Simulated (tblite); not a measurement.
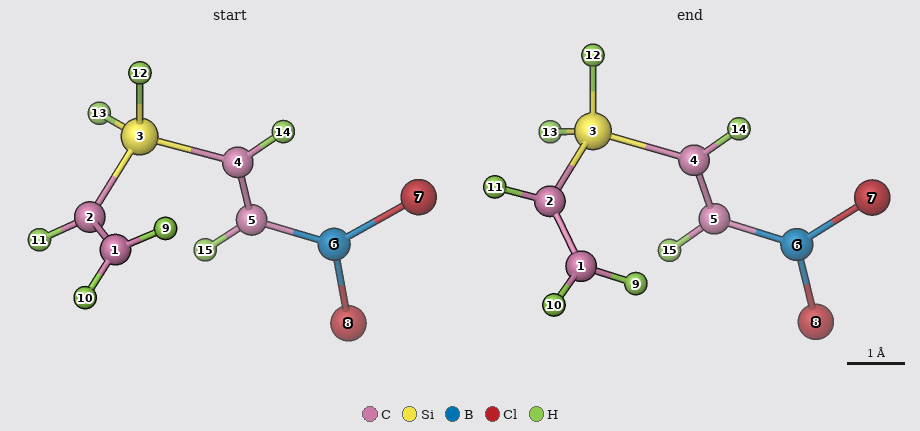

The structure of C₄H₇BCl₂Si before (left) and after (right) a relaxation, at one scale.

The picture is a ball-and-stick view, seen from a free direction.

Level of theory: tblite, GFN2-xTB geometry optimisation, gas phase. 

### What changed between the two?

After 128 geometry steps the energy has fallen by 10.4 kcal/mol. The largest move after the best rigid fit is that of H9, 1.61 Å. By element the largest moves are H 1.61 Å, C 0.50 Å, Cl 0.41 Å, B 0.20 Å, Si 0.17 Å. Among the contacts that change: B6–Cl7 1.854 → 1.724 Å, C2–Si3 1.839 → 1.886 Å, C5–B6 1.567 → 1.547 Å, C1–H10 1.094 → 1.080 Å. Bond angles that change, for instance: Si3–C4–C5 120.0° → 124.4°, C1–C2–Si3 121.2° → 125.2°, C5–C4–H14 121.2° → 117.4°. Among other motions, groups turn about C2–Si3 by about 70°.

Cost: the GFN2-xTB geometry optimisation behind this (15 atoms in its input) took 1.9 s (wall time) on one thread of Arm Neoverse N1, with a peak memory of 0.18 GiB. The host was shared with other jobs.
